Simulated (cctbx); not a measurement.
# Structure factors of BaSi₂: free atoms against the crystal

BaSi₂, hexagonal, space group P6/mmm (No. 191); a = 4.192 Å and c = 5.070 Å. Static structure factors of the conventional cell, from a density by PBE in GPAW (a 450 eV cutoff and 7 × 7 × 5 k-points), are set against those of free spherical atoms at the same places. The cell and the atoms were relaxed with PBE first.

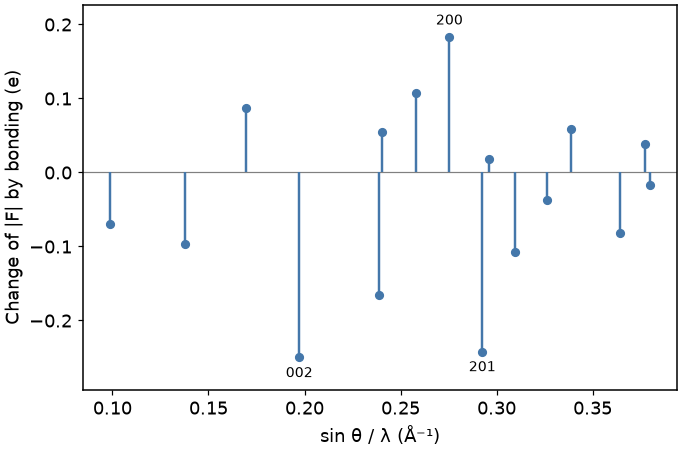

Among the reflections shown the largest change is on 002: |F| goes from 64.27 to 64.02 e, a change of −0.4 %.

| reflection | d (Å) | free atoms (e) | crystal (e) | change (e) |
| --- | --- | --- | --- | --- |
| 001 | 5.070 | 26.90 | 26.83 | −0.069 |
| 100 | 3.631 | 37.55 | 37.46 | −0.097 |
| 101 | 2.952 | 56.92 | 57.01 | 0.087 |
| 002 | 2.535 | 64.27 | 64.02 | −0.250 |
| 110 | 2.096 | 60.24 | 60.08 | −0.166 |
| 102 | 2.078 | 33.05 | 33.10 | 0.054 |
| 111 | 1.937 | 23.50 | 23.60 | 0.107 |
| 200 | 1.815 | 31.47 | 31.65 | 0.183 |

The run says nothing on whether this crystal structure is the stable one.

Values given without a source come from calculations.

Measured cost of this study's runs, whether or not they are used above (BaSi2), on shared hosts:

| program | run | level | atoms | k-mesh | cutoff | hardware | wall time |
| --- | --- | --- | --- | --- | --- | --- | --- |
| GPAW | SCF and density | PBE | 3 | 7×7×5 | 450 eV | 4 MPI ranks of Arm Neoverse V1 | 5.9 s |
| cctbx | structure factors | – | – | – | – | 1 thread of Arm Neoverse V1 | 0.31 s |

Each time is that of one step. Some steps read the files of earlier runs, which need not all be listed here.
